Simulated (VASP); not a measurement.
# Band offsets between GaN and AlN

The map shows the density of states layer by layer in a superlattice of wurtzite GaN and AlN, 32 atoms joined at (101̄0) planes. Computed with LDA in VASP (a plane-wave cutoff of 520 eV and 7 × 5 × 1 k-points). The diagram gives the band edges of the two bulk crystals, lined up by the potentials at the atomic cores on either side of the contact; the numbers are gaps in eV. For HSE06 the line-up is the same and the bulk edges are recomputed.

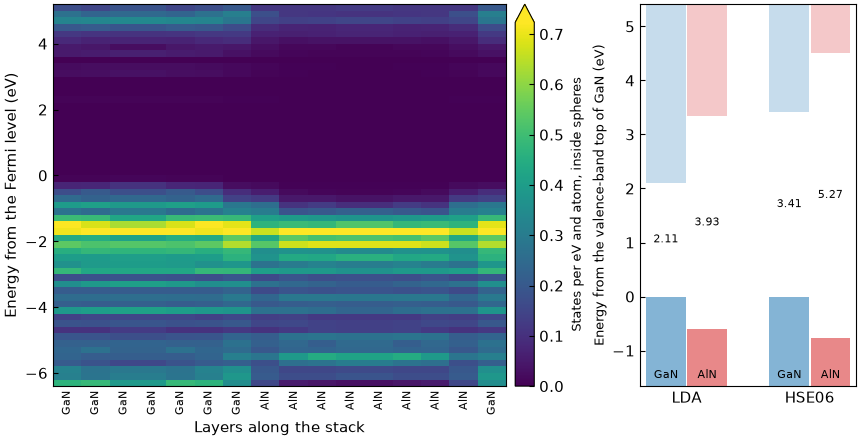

LDA puts the valence-band top of AlN 0.60 eV below that of GaN and its conduction-band bottom 1.23 eV above. HSE06 puts the valence-band top of AlN 0.76 eV below that of GaN and its conduction-band bottom 1.10 eV above. So the choice of functional moves these offsets by up to 0.2 eV. Where a computed gap is too small, the real conduction edge lies higher than drawn, which can change the order of the edges. Both edges of the narrower gap lie inside the wider one, a type-I line-up: going by these edges, electrons and holes both gather in GaN. The superlattice itself has a gap of 2.59 eV; its lowest empty states are too few to show in the map. Both share the in-plane lattice of GaN, so AlN is strained, which shifts its edges.

The run (VASP, SCF and DOS, LDA, AlGaN2, 32 atoms, k-mesh 7×5×1, cutoff 520 eV) took 3.1 min on 8 MPI ranks of Intel Xeon 6975P-C (Granite Rapids), shared host.
